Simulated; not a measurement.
# Electrostatic potential of Al(310)

A slab of Al(310) between vacuum on both sides (PBE, 16 × 10 k-points in the plane). The curve is the electrostatic potential energy of an electron, averaged over planes parallel to the surface; zero is the Fermi level.

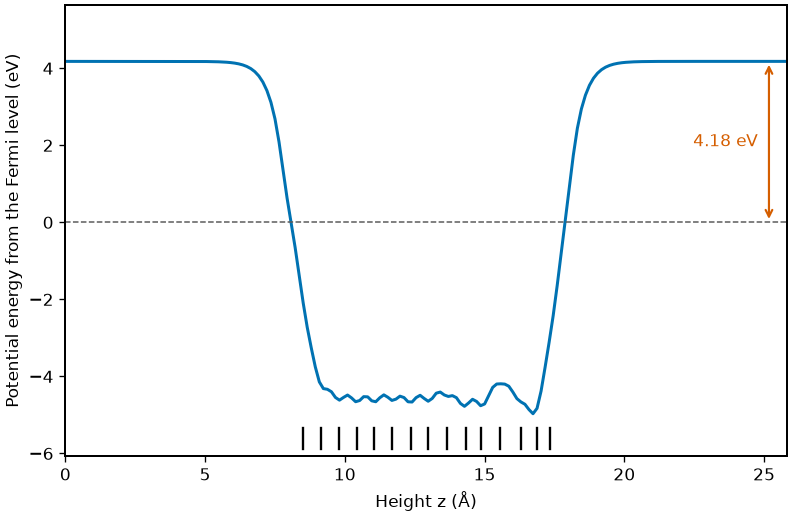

Away from the slab the potential is flat, and its height above the Fermi level is the work function: 4.18 eV on both faces. The ticks at the foot mark the 15 atomic layers, 8.8 Å from the first to the last. Near the lower face the layers keep the bulk's spacing, near the upper one they are relaxed. Near the atoms the curve depends on how their cores are smoothed; only its flat parts count here.

Unless a measurement is named, the values are calculated.

Measured cost: 4.9 min on 2 threads of Arm Neoverse N1, shared host (SCF and DOS, PBE, Al, 15 atoms, k-mesh 16×10×1, cutoff 420 eV).
